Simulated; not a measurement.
# Run report: H4, single-point calculation

- system: H4
- method: wB97M-V/def2-TZVP, RKS

The geometry comes from this level: GFN2-xTB.

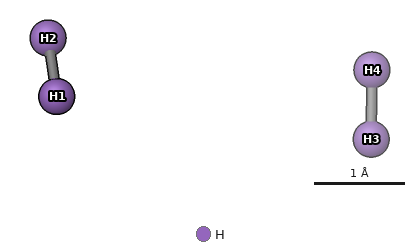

**Figure 1.** The structure as given in the input (ball-and-stick view, seen at a tilt; atoms are numbered from 1 in the order of the input).

Summary

| quantity | value |
| --- | --- |
| outcome | converged |
| total energy | −2.319920 hartree |
| basis functions | 24 |
| SCF solution under orbital rotations | stable |
| hardware | 1 thread of Intel Xeon @ 2.70GHz, 189 GiB of memory available, shared host |
| wall time | 0.75 s |
| peak memory | 0.092 GiB |

Input file
```yaml
crystal:
  periodic: [false, false, false]
  atoms:
    - {symbol: H, position_ang: [-1.184670, -1.373850, -0.718520]}
    - {symbol: H, position_ang: [-1.508740, -0.740430, -1.030240]}
    - {symbol: H, position_ang: [1.622640, 0.783820, 0.858810]}
    - {symbol: H, position_ang: [1.070770, 1.330450, 0.889960]}
basis:
  gaussian:
    orbitals: def2-TZVP
hamiltonian:
  xc: {name: wB97M-V}
```

Command:
```bash
dft run input.yaml --threads 1 --pin off --max-ram 2610MiB --events-out events.jsonl --progress --plain --runs-dir runs
```

What the program printed
```
Functional definition: wB97M-V
  name "wB97M-V"
  parameter omega = 0.3/bohr
  parameter cx = 0.15
  parameter cx01 = 1.007
  parameter cx10 = 0.259
  parameter css00 = 0.443
  parameter css04 = -1.437
  parameter css10 = -4.535
  parameter css20 = -3.390
  parameter css43 = 4.278
  parameter cos00 = 1.000
  parameter cos10 = 1.358
  parameter cos20 = 2.924
  parameter cos21 = -8.812
  parameter cos60 = -1.390
  parameter cos61 = 9.142
  parameter b = 6.0
  parameter c = 0.01
  gx(w, u) = 1 - cx + cx01*u + cx10*w
  gss(w, u) = css00 + css04*u^4 + css10*w + css20*w^2 + css43*w^4*u^3
  gos(w, u) = cos00 + cos10*w + (cos20 + cos21*u)*w^2 + (cos60 + cos61*u)*w^6
  exchange = spin_sum(e_x_unif_sr(omega)*gx(b97_w, b97_u_x)) + cx*exact_x_sr(omega) + exact_x_lr(omega)
  correlation = spin_sum(e_c_pw_mod_same_spin*gss(b97_w, b97_u_same))
      + integral(e_c_pw_mod_opposite_spin*gos(b97_w_opposite, b97_u_opposite)) + vv10(b, c)
176 factors; their error is unknown
84 factors; integrals over basis functions are off by at most 2.3e-5 eV
mean field evaluation 1: about -63.0662 eV, gradient 4.8e0 eV
mean field evaluation 2: about -63.1157 eV, gradient 3.8e-1 eV
mean field evaluation 4: about -63.1309 eV, gradient 4.3e-1 eV
mean field evaluation 8: about -63.1282 eV, gradient 5.2e-4 eV
mean field -63.12818979 eV, -2.3199181850 hartree, gradient 2.9e-5 eV, S^2 0.000000; 0 other end points of the search recorded, 0 dependent functions left out
reference -63.12822713 eV, -2.3199195570 hartree; 2, 2 occupied and 22, 22 virtual orbitals, 176 factors
Total energy: -63.12822713 eV, -2.3199195570 hartree
```
